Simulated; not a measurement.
# Electronic density of states of glassy 77ZrO₂-23SiO₂ (mol %)

Glassy 77ZrO₂-23SiO₂ (mol %). The cell has 90 atoms. It was melted and quenched with a classical force field, then relaxed with the functional used here. Computed with PBE (a plane-wave cutoff of 420 eV and the Γ point alone). The curves show what each element contributes.

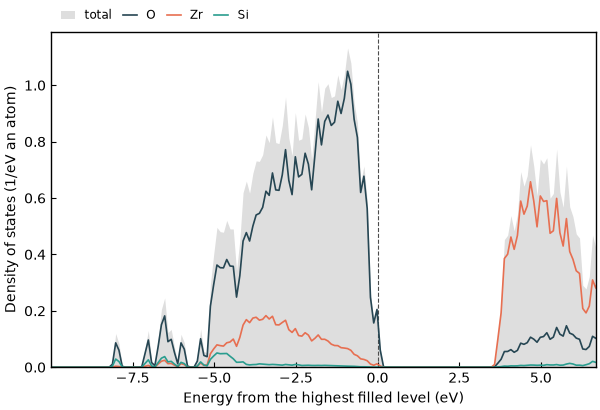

Filled and empty levels are 3.7 eV apart. Only the Γ point was run; other k-points may narrow this a little. The uppermost 1.5 eV of filled states are almost all O p. In the first eV above the gap, Zr d has the largest share (about 85 %). PBE as a rule gives too small a gap. This cell is one sample of the disorder; single levels at the edges of the gap, and with them its width, differ from sample to sample.

Measured cost: 11 s on 4 threads of Intel Xeon 6975P-C (Granite Rapids), shared host (SCF and DOS, PBE, Zr23Si7O60, 90 atoms, k-mesh 1×1×1, cutoff 420 eV).
